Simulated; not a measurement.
**Al(111) + 1 layer Pd(111) / 5.0 Å vacuum / Al(111): current against voltage**

Wanted: I(V), the biased transmission and the potential profile of Al(111) + 1 layer Pd(111) / 5.0 Å vacuum / Al(111).

Method: plane-wave DFT, PBE, PAW files; density and current solved under bias between two reservoirs (Landauer), atoms on ideal sites; PAW set soft_1, in the first sound run; inputs show where later runs differ.

## 1. The starting structure

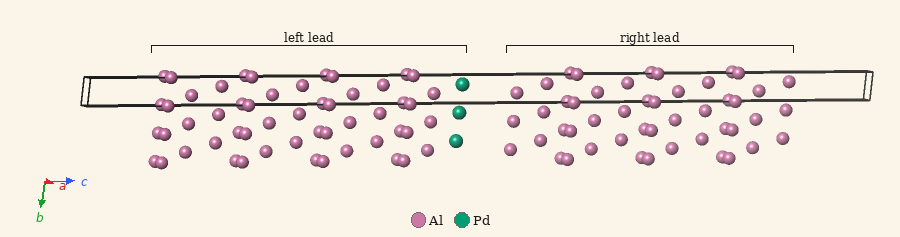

Start, viewed from the side, with the c axis across the page; aluminium pink, palladium teal. 1×3×1 cells are drawn. Some periodic images of atoms are drawn too.

The cell holds 23 atoms: 22 Al and 1 Pd. Its edges and angles: a = 2.862 Å, b = 2.862 Å, c = 67.947 Å, α = 90.0°, β = 90.0°, γ = 120.0°. It derives from Al and Pd. Regions: left lead, 12 atoms (11 Al and 1 Pd); right lead, 11 atoms (11 Al). Vacuum lies along c.

## 2. Under bias

The density is solved on a 8×8 mesh with one point along the slab's normal, since vacuum closes the cell; the transmission takes a finer 18×18 mesh, because tunnelling weighs small parts of the zone. The current is taken at 300 K, and the energy step of 0.036 eV resolves that Fermi function; the density is filled with the wider smearing of 0.1 eV, which the coarser mesh needs. The outer part of each lead acts as a reservoir. Both signs of the bias are run because the two electrodes differ.

Contents of input.yaml:

```yaml
crystal:
  lattice:
    - [2.862347037, 0.0, 0.0]
    - [-1.4311735185, 2.4788652485, 0.0]
    - [0.0, 0.0, 67.9473313164]
  atoms:
    - { symbol: Al, position: [0.0, 0.0, 0.1030209703] }
    - { symbol: Al, position: [0.3333333333, 0.6666666667, 0.1374166783] }
    - { symbol: Al, position: [0.6666666667, 0.3333333333, 0.1718123863] }
    - { symbol: Al, position: [0.0, 0.0, 0.2062080944] }
    - { symbol: Al, position: [0.3333333333, 0.6666666667, 0.2406038024] }
    - { symbol: Al, position: [0.6666666667, 0.3333333333, 0.2749995104] }
    - { symbol: Al, position: [0.0, 0.0, 0.3093952184] }
    - { symbol: Al, position: [0.3333333333, 0.6666666667, 0.3437909265] }
    - { symbol: Al, position: [0.6666666667, 0.3333333333, 0.3781866345] }
    - { symbol: Al, position: [0.0, 0.0, 0.4125823425] }
    - { symbol: Al, position: [0.3333333333, 0.6666666667, 0.4469780505] }
    - { symbol: Pd, position: [0.6666666667, 0.3333333333, 0.4794355421] }
    - { symbol: Al, position: [0.3333333333, 0.6666666667, 0.5530219495] }
    - { symbol: Al, position: [0.6666666667, 0.3333333333, 0.5874176575] }
    - { symbol: Al, position: [0.0, 0.0, 0.6218133655] }
    - { symbol: Al, position: [0.3333333333, 0.6666666667, 0.6562090735] }
    - { symbol: Al, position: [0.6666666667, 0.3333333333, 0.6906047816] }
    - { symbol: Al, position: [0.0, 0.0, 0.7250004896] }
    - { symbol: Al, position: [0.3333333333, 0.6666666667, 0.7593961976] }
    - { symbol: Al, position: [0.6666666667, 0.3333333333, 0.7937919056] }
    - { symbol: Al, position: [0.0, 0.0, 0.8281876137] }
    - { symbol: Al, position: [0.3333333333, 0.6666666667, 0.8625833217] }
    - { symbol: Al, position: [0.6666666667, 0.3333333333, 0.8969790297] }
kpoints:
  mp_grid: { grid: [8, 8, 1] }
hamiltonian:
  xc: pbe
  pseudopotentials: { kind: paw, paw: { folder: soft_1 } }
scf:
  occupations: { method: fermi_dirac, width: 0.1 }
  max_iter: 80
output:
  current_voltage:
    leads: [[4, 5], [16, 17]]
    bias: [0.5, -0.5, 1.0, -1.0]
    kmesh: [18, 18]
    de: 0.036
    electrode_ends: [11, 12]
  write_potential: true
  write_density: true
  volumetric_format: npy
  elf: true
```

Launch:

```sh
$ dft run input.yaml --threads 4 --pin off --max-ram 15360MiB --backend cpu --events-out ev --progress --plain --runs-dir out
```

Numbers of over 12 decimals in the logs are rounded to 6 here.

What it wrote:

```text
Engine: dft, aarch64-unknown-linux-gnu
Pseudopotentials: kind: paw
Pseudopotential: Al, paw, valence charge 3, recommended cutoff 420 eV (normal), soft_1/Al.paw
Pseudopotential: Pd, paw, valence charge 18, recommended cutoff 420 eV (normal), soft_1/Pd.paw
Functional definition: PBE
  parameter kappa = 0.804
  parameter beta = 0.066725
  exchange = pbe_x(kappa = kappa, mu = beta*pi^2/3)
  correlation = pbe_c(beta = beta)
Crystal: 23 atoms, lattice volume = 482.112 Å³
Basis set: ecut = 420 eV, 9467 PW (Γ)
Bands: 65, of which v1, the nominal top of the filled ones, is band 42 counted from 1 (41 counted from 0)
Symmetry: 6 space group operations
Space group: P3m1 (ITA 156), of the structure as read, at distance tolerance 7.8e-5 Å
k-points: 10 of 64 (time reversal used)
Non-local potential: Al, projectors of the file, l = 0: 2, l = 1: 2, l = 2: 1
Non-local potential: Pd, projectors of the file, l = 0: 2, l = 1: 2, l = 2: 2, l = 3: 1
PAW form: soft (Blöchl's): semilocal exchange-correlation on the pseudo side does not see the compensation charge
PAW one-centre angular grid: Al, 110 points (default); XC on 64 Gauss nodes
PAW one-centre angular grid: Pd, 590 points (default); XC on 64 Gauss nodes
Initial wavefunctions: pseudopotential atomic-orbital guess
Functional: x = pbe(κ = 0.804, μ = 0.219515), c = pbe(β = 0.066725)
SCF iter   1: F=—  HF=-18811.784951 eV  |F-HF|=—  |Δ(HF+E_count)|=         —  Δρ=1.59e-1  dr2=3.18e3  ethr=3.10e-3  ⟨swp⟩=12.2  Hψ=4150  notcnv=0  defer=12
preconditioner: auto → LDOS  [metal: Δε(μ)=0.084 eV  Ē_g=6.892 eV  σ=0.100 eV  W_gap=0.20  n_scr=44 (ndim 8)  ℏωp=14.7 eV  f_vac=0.146  D(μ)=10.87/eV (n_scr^D=42)  β→1.0]
SCF iter   2: F=—  HF=-18805.101111 eV  |F-HF|=—  |Δ(HF+E_count)|=    6.68e0  Δρ=7.30e-2  dr2=1.01e2  ethr=3.10e-3  ⟨swp⟩=7.7  Hψ=2774  notcnv=0  defer=58
SCF iter   3: F=—  HF=-18798.568497 eV  |F-HF|=—  |Δ(HF+E_count)|=    6.53e0  Δρ=2.14e-2  dr2=5.63e1  ethr=3.10e-3  ⟨swp⟩=6.2  Hψ=2000  notcnv=0  defer=66
SCF iter   4: F=—  HF=-18797.805263 eV  |F-HF|=—  |Δ(HF+E_count)|=   7.63e-1  Δρ=1.66e-2  dr2=3.01e1  ethr=3.10e-3  ⟨swp⟩=3.1  Hψ=1388  notcnv=0  defer=71
SCF iter   5: F=—  HF=-18797.395343 eV  |F-HF|=—  |Δ(HF+E_count)|=   4.10e-1  Δρ=1.04e-2  dr2=1.26e1  ethr=3.10e-3  ⟨swp⟩=2.8  Hψ=697  notcnv=0  defer=73
SCF iter   6: F=—  HF=-18797.193178 eV  |F-HF|=—  |Δ(HF+E_count)|=   2.02e-1  Δρ=2.13e-3  dr2=1.04e0  ethr=3.10e-3  ⟨swp⟩=2.8  Hψ=904  notcnv=0  defer=72
SCF iter   7: F=—  HF=-18797.177395 eV  |F-HF|=—  |Δ(HF+E_count)|=   1.58e-2  Δρ=6.52e-4  dr2=9.32e-2  ethr=1.24e-3  ⟨swp⟩=1.8  Hψ=693  notcnv=0  defer=73
SCF iter   8: F=—  HF=-18797.176679 eV  |F-HF|=—  |Δ(HF+E_count)|=   7.17e-4  Δρ=7.16e-4  dr2=1.03e-2  ethr=1.11e-4  ⟨swp⟩=1.9  Hψ=703  notcnv=0  defer=73
SCF iter   9: F=—  HF=-18797.176288 eV  |F-HF|=—  |Δ(HF+E_count)|=   3.91e-4  Δρ=1.22e-4  dr2=2.01e-3  ethr=1.23e-5  ⟨swp⟩=1.8  Hψ=716  notcnv=0  defer=73
SCF iter  10: F=—  HF=-18797.176253 eV  |F-HF|=—  |Δ(HF+E_count)|=   3.48e-5  Δρ=4.42e-5  dr2=2.48e-5  ethr=2.40e-6  ⟨swp⟩=1.8  Hψ=676  notcnv=0  defer=73
SCF iter  11: F=—  HF=-18797.176298 eV  |F-HF|=—  |Δ(HF+E_count)|=   4.51e-5  Δρ=2.86e-5  dr2=9.24e-5  ethr=2.95e-8  ⟨swp⟩=2.7  Hψ=1204  notcnv=0  defer=73
SCF iter  12: F=—  HF=-18797.176296 eV  |F-HF|=—  |Δ(HF+E_count)|=   1.98e-6  Δρ=1.92e-5  dr2=1.84e-5  ethr=2.95e-8  ⟨swp⟩=2.0  Hψ=782  notcnv=0  defer=73
SCF iter  13: F=—  HF=-18797.176296 eV  |F-HF|=—  |Δ(HF+E_count)|=   2.96e-7  Δρ=2.67e-6  dr2=5.48e-7  ethr=2.19e-8  ⟨swp⟩=1.0  Hψ=577  notcnv=0  defer=73
SCF iter  14: F=-18797.176296 eV  HF=-18797.176296 eV  |F-HF|=3.12e-8  |Δ(HF+E_count)|=   1.27e-8  Δρ=6.76e-7  dr2=3.19e-8  ethr=1.19e-10  ⟨swp⟩=65.8  Hψ=5212  notcnv=0
SCF 1 converged in 14 iterations: F = -18797.176296 eV  dr2 = 3.19e-8
  greatest PAW one-centre occupation: 0.999 electrons in one spin orbital (limit 2), on the Pd atom at site 11 (counted from 0), in its partial waves of l = 0
bias +0 V, iteration  1: dr2 2.44e-1 eV, mean Fermi level 5.6841 eV
bias +0 V, iteration  2: dr2 2.90e-3 eV, mean Fermi level 5.6826 eV
bias +0 V, iteration  3: dr2 4.62e-5 eV, mean Fermi level 5.6824 eV
bias +0 V, iteration  4: dr2 5.27e-6 eV, mean Fermi level 5.6824 eV
bias +0 V, iteration  5: dr2 8.12e-7 eV, mean Fermi level 5.6823 eV
bias +0 V, iteration  6: dr2 1.10e-7 eV, mean Fermi level 5.6823 eV
bias +0 V, iteration  7: dr2 7.57e-9 eV, mean Fermi level 5.6823 eV
bias +0.5 V, iteration  1: dr2 1.44e2 eV, mean Fermi level 5.6689 eV
bias +0.5 V, iteration  2: dr2 1.54e1 eV, mean Fermi level 5.6686 eV
bias +0.5 V, iteration  3: dr2 6.51e-1 eV, mean Fermi level 5.6728 eV
bias +0.5 V, iteration  4: dr2 9.93e-3 eV, mean Fermi level 5.6763 eV
bias +0.5 V, iteration  5: dr2 1.41e-4 eV, mean Fermi level 5.6763 eV
bias +0.5 V, iteration  6: dr2 2.81e-5 eV, mean Fermi level 5.6762 eV
bias +0.5 V, iteration  7: dr2 1.28e-5 eV, mean Fermi level 5.6761 eV
bias +0.5 V, iteration  8: dr2 8.25e-6 eV, mean Fermi level 5.6762 eV
bias +0.5 V, iteration  9: dr2 1.22e-7 eV, mean Fermi level 5.6761 eV
bias +0.5 V, iteration 10: dr2 1.10e-8 eV, mean Fermi level 5.6761 eV
bias -0.5 V, iteration  1: dr2 3.76e-3 eV, mean Fermi level 5.6878 eV
bias -0.5 V, iteration  2: dr2 4.84e-4 eV, mean Fermi level 5.6901 eV
bias -0.5 V, iteration  3: dr2 2.22e-5 eV, mean Fermi level 5.6915 eV
bias -0.5 V, iteration  4: dr2 2.13e-6 eV, mean Fermi level 5.6917 eV
bias -0.5 V, iteration  5: dr2 7.61e-7 eV, mean Fermi level 5.6918 eV
bias -0.5 V, iteration  6: dr2 1.16e-7 eV, mean Fermi level 5.6918 eV
bias -0.5 V, iteration  7: dr2 1.01e-8 eV, mean Fermi level 5.6918 eV
bias +1 V, iteration  1: dr2 1.48e-2 eV, mean Fermi level 5.6623 eV
bias +1 V, iteration  2: dr2 2.08e-3 eV, mean Fermi level 5.6670 eV
bias +1 V, iteration  3: dr2 6.25e-5 eV, mean Fermi level 5.6691 eV
bias +1 V, iteration  4: dr2 1.97e-5 eV, mean Fermi level 5.6700 eV
bias +1 V, iteration  5: dr2 7.24e-6 eV, mean Fermi level 5.6701 eV
bias +1 V, iteration  6: dr2 7.77e-7 eV, mean Fermi level 5.6701 eV
bias +1 V, iteration  7: dr2 7.58e-8 eV, mean Fermi level 5.6701 eV
bias -1 V, iteration  1: dr2 1.99e-2 eV, mean Fermi level 5.6938 eV
bias -1 V, iteration  2: dr2 2.75e-3 eV, mean Fermi level 5.6974 eV
bias -1 V, iteration  3: dr2 2.88e-4 eV, mean Fermi level 5.6992 eV
bias -1 V, iteration  4: dr2 2.89e-5 eV, mean Fermi level 5.6996 eV
bias -1 V, iteration  5: dr2 9.26e-6 eV, mean Fermi level 5.7000 eV
bias -1 V, iteration  6: dr2 2.11e-6 eV, mean Fermi level 5.7001 eV
bias -1 V, iteration  7: dr2 5.35e-8 eV, mean Fermi level 5.7001 eV
transmission: 126 of 1184 steps passed
transmission: 238 of 1184 steps passed
[...]
transmission: 1184 of 1184 steps passed
WARN: The output density's exchange-correlation potential varies sharply where the density is thin. Do not read a vacuum level from v_tot or v_xc, or from such a field of the output density. On a cell that repeats whose density bears no net charge and no dipole along the vacuum's axis use v_es (v_loc + v_h of the components); under efield.dipole_correction with no amplitude use v_es + v_field, which holds any externa [...]
SCF converged after 14 iterations
Free energy (F): -18797.176296 eV
Harris-Foulkes:  -18797.176296 eV  (|F-HF|=3.12e-8)
Internal energy: -18796.833618 eV  (E = F + TS)
E sigma→0 (E₀):  -18797.004957 eV
Entropy (-TS):   -0.342678 eV (-14.899 meV/atom)
Fermi energy:    5.677861 eV
--- Per-component energies (eV) ---
  E_band       = -294.910469
  E_kinetic    = 936.272176
  E_local      = -70245.541507  (includes V_loc(G=0)·N_el)
  E_nonlocal   = 590.583827
  E_hartree    = 34868.970885
  E_xc         = -962.344984
  E_vxc        = -809.727929  (∫ρ·V_xc dr)
  E_paw        = -14138.036390  (= ΣΔE_a)
  E_vpaw       = -504.494293  (= ΣTr[D̂ρ^β])
  E_aug_tail   = 0.000190  (compensation charges beyond the density's cutoff)
  E_ewald      = 30153.262184
  E_smearing   = -0.342678  (= −TS)
  E_closure    = 0.000000  (closes the sum)
  Σ components = -18797.176296   (vs F -18797.176296, Δ=0.00e0)
--- Band table (eV; the first three rows and the last of 10) ---
  k-point 0: bands = [... 38 lower, 5.3411, 5.6691, 6.5991, 6.8324, 7.8565, 8.0747, 9.0069, 9.1192, ... 19 higher]
  k-point 1: bands = [... 38 lower, 5.7034, 6.1271, 6.9546, 7.2289, 8.1919, 8.4326, 9.3303, 9.4707, ... 19 higher]
  k-point 2: bands = [... 38 lower, 6.6085, 7.0005, 7.4604, 7.6004, 7.8924, 7.9911, 8.1760, 8.2079, ... 19 higher]
  k-point 9: bands = [... 38 lower, 4.4763, 4.5936, 4.6057, 4.6439, 4.7722, 4.8458, 4.8624, 5.0587, ... 19 higher]
--- Current–voltage curve ---
  leads      : [4, 5] from 7.00 to 30.37 and [16, 17] from 37.58 to 60.95 Å, reservoirs outside 21.87 and 46.07
  electrodes : end at 32.58 and 37.58 Å
  density    : 100 bands, filled at a thermal energy of 1.000e-1 eV; current at 300 K
  bias (V)   current (A)   every other point   every other energy   edges, levels   drop (V)   electrons moved   misfit (meV)   iterations
        +0      0.0000e0            0.0000e0             0.0000e0        0.0000e0     +0.000            0.00e0           17.9   7
      +0.5     2.5323e-6           2.5764e-6            2.5323e-6      4.1301e-10     +0.484           8.14e-3           17.9   10
      -0.5    -2.8303e-6          -2.8122e-6           -2.8308e-6      2.3700e-11     -0.482          -8.04e-3           18.7   7
        +1     4.7196e-6           4.7252e-6            4.7194e-6      8.3048e-10     +0.971           1.63e-2           18.0   7
        -1    -5.8259e-6          -5.7492e-6           -5.8291e-6      1.2218e-11     -0.964          -1.61e-2           19.6   7
  At 0 V the conductance is 5.3889e-6 S, 7.5950e13 S/m².
```

Wall time 4.5 min (4 threads of Arm Neoverse V1, shared host); peak memory 1.5 GiB; 16 min of CPU time.

The column dr2 measures how far the density is from self-consistency, as an energy; F and HF (Harris–Foulkes) agree once it is small.

Numbers from this step:

```yaml
free_energy: -18797.1763 eV
energy_at_zero_smearing: -18797.0050 eV
fermi_energy: 5.678 eV
conductance_at_0_v: 7.60e13 S/m²
conductance_at_0_v_per_cell: 0.06955 G₀
current_at_0p5_v: 2.53e-6 A
voltage_drop_at_0p5_v: 0.4845 V
current_at_minus_0p5_v: -2.83e-6 A
voltage_drop_at_minus_0p5_v: -0.4817 V
current_at_1_v: 4.72e-6 A
voltage_drop_at_1_v: 0.9710 V
current_at_minus_1_v: -5.83e-6 A
voltage_drop_at_minus_1_v: -0.9636 V
cell_area: 7.095 Å²
i_v_at_the_lowest_positive_bias_per_cell: 0.06537 G₀
```

Cell area 7.095 Å². The current through one cell, I by bias:

```tsv
bias (V)	current through one cell, I (μA)
-1.000	-5.83
-0.500	-2.83
0.000	0
0.500	2.53
1.000	4.72
```

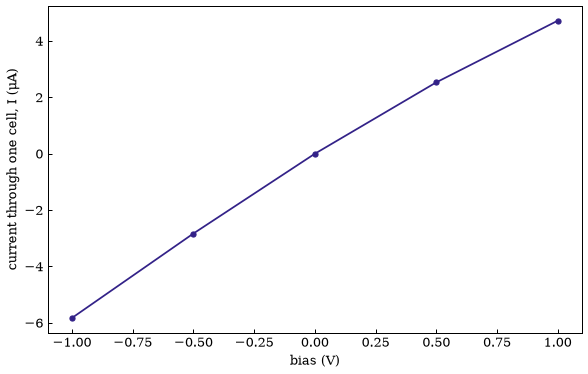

Current through one cell, I, plotted against bias.

Curves for up to five of the biases; the window between the two Fermi levels is ±V/2. Table of transmission per spin, zone mean by energy, zero at the mean Fermi level; read off at these points:

```tsv
energy (eV)	0 V	0.5 V	-0.5 V	1 V	-1 V
-0.75	-	-	-	0.0195	0.0416
-0.50	-	0.0393	0.0507	0.0336	0.0529
-0.25	0.0562	0.0517	0.0622	0.0460	0.0666
0.00	0.0689	0.0644	0.0721	0.0598	0.0772
0.25	0.0820	0.0787	0.0835	0.0747	0.0857
0.50	-	0.0930	0.0960	0.0893	0.0989
0.75	-	-	-	0.105	0.103
```

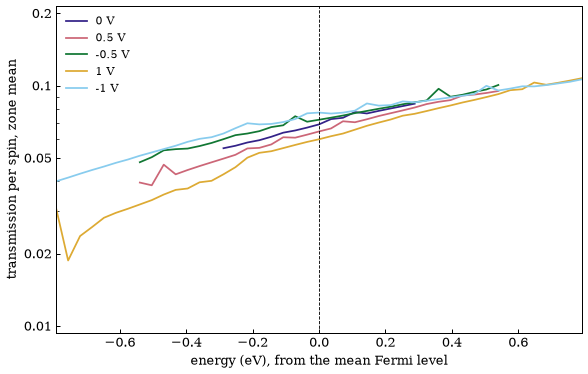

Transmission per spin, zone mean, plotted against energy.

Table of open channels of the leads at 0 V, zone mean by energy, zero at the Fermi level:

```tsv
energy (eV)	channels left	channels right
-0.288	1.24	1.24
-0.252	1.28	1.28
-0.216	1.28	1.28
-0.180	1.32	1.32
-0.144	1.35	1.35
-0.108	1.32	1.32
-0.072	1.32	1.32
-0.036	1.30	1.30
0.000	1.34	1.34
0.036	1.37	1.37
0.072	1.37	1.37
0.108	1.37	1.37
0.144	1.37	1.37
0.180	1.30	1.30
0.216	1.37	1.37
0.252	1.37	1.37
0.288	1.43	1.43
```

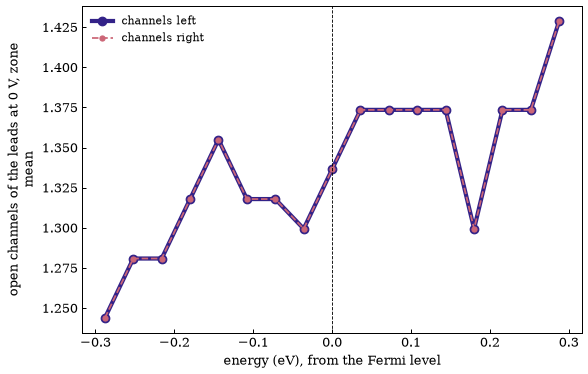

Open channels of the leads at 0 V, zone mean against energy.

Hartree potential energy less that at 0 V, planar mean against z:

```tsv
z (Å)	0.5 V (eV)	-0.5 V (eV)	1 V (eV)	-1 V (eV)
10	0.245	-0.238	0.488	-0.479
20	0.238	-0.228	0.476	-0.457
30	0.239	-0.235	0.479	-0.469
40	-0.248	0.251	-0.498	0.501
50	-0.247	0.253	-0.496	0.504
60	-0.254	0.259	-0.508	0.517
```

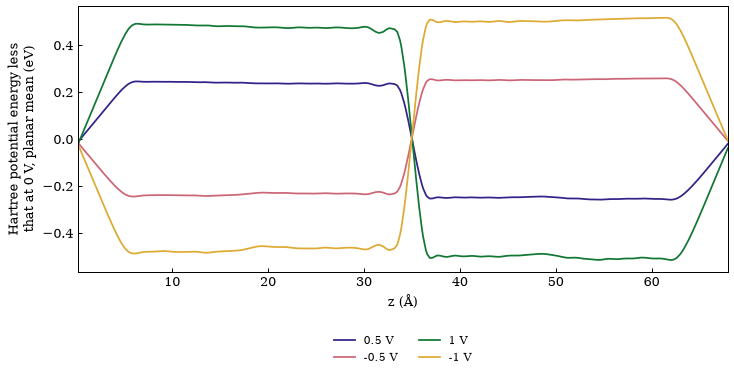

Hartree potential energy less that at 0 V, planar mean against z.

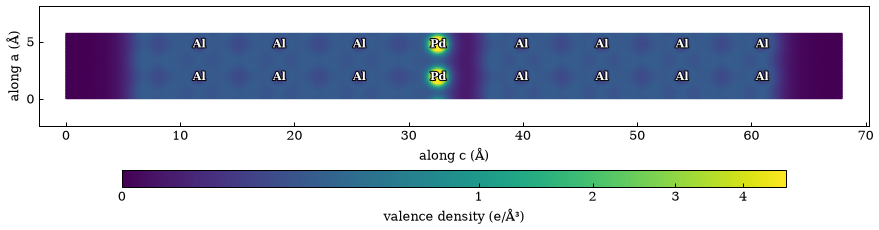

Valence density in the ca plane at fractional y = 0.333, with atoms of Al and Pd within 0.2 Å of it. It is the smooth field of the valence electrons, not physical close to the nuclei. The colour scale is stretched toward low values.

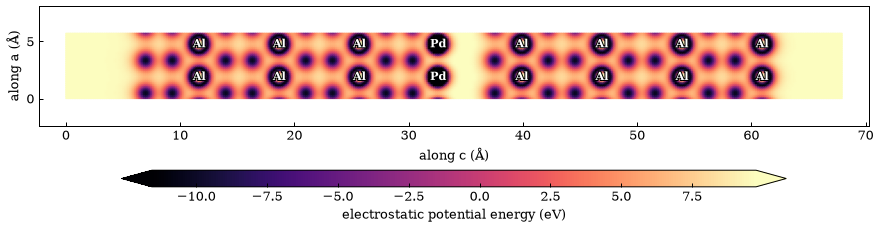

Electrostatic potential energy in the ca plane at fractional y = 0.333, with atoms of Al and Pd within 0.2 Å of it. With pseudopotentials it is smooth inside the atoms' cores, unlike the true potential.

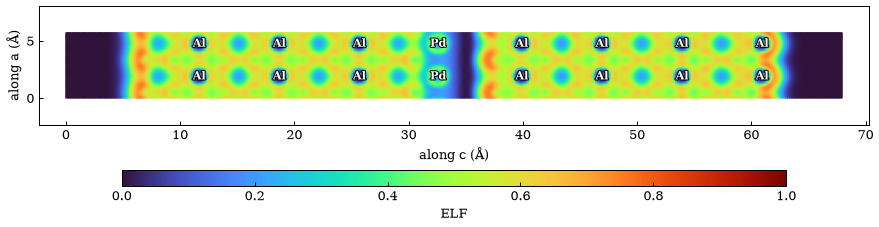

ELF in the ca plane at fractional y = 0.333, with atoms of Al and Pd within 0.2 Å of it. It is the smooth field of the valence electrons, not physical close to the nuclei.

The biased cycles converged, and the potential of a lead differs from one period to the next by at most 20 meV, within some hundredths of an eV as wanted.

By hand: at 1 V the transmission averages 0.0603 per spin between −V/2 and V/2, so I ≈ G0 T V = 7.748×10⁻⁵ S × 0.0603 × 1 V = 4.7e-6 A, against 4.7e-6 A from the program's sum.

## 3. Differences of the sweep

This step: plane-wave DFT, PBE, PAW files; density and current solved under bias between two reservoirs (Landauer), differences of the sweep; PAW set soft_1.

Table of dI/dV by differences by bias:

```tsv
bias (V)	dI/dV by differences (G0 a cell)
-0.750	0.0773
-0.250	0.0731
0.250	0.0654
0.750	0.0565
```

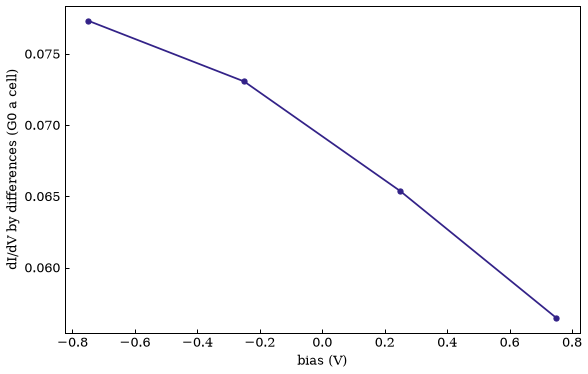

dI/dV by differences against bias.

Rectification, by row:

```tsv
|V| (V)	I(+V) / |I(-V)|
0.5	0.8947
1	0.8101
```

[end of part 1 of 2]

[Logs are printed without paths, hosts, clocks, repeated set-up lines and the standing remarks that a program may print on its own settings, such as how far it seeks lower states.]

[Hosts, paths, dates, database ids (printed as entryN), source tags and the programs' standing remarks are cut or masked in the printed files.]
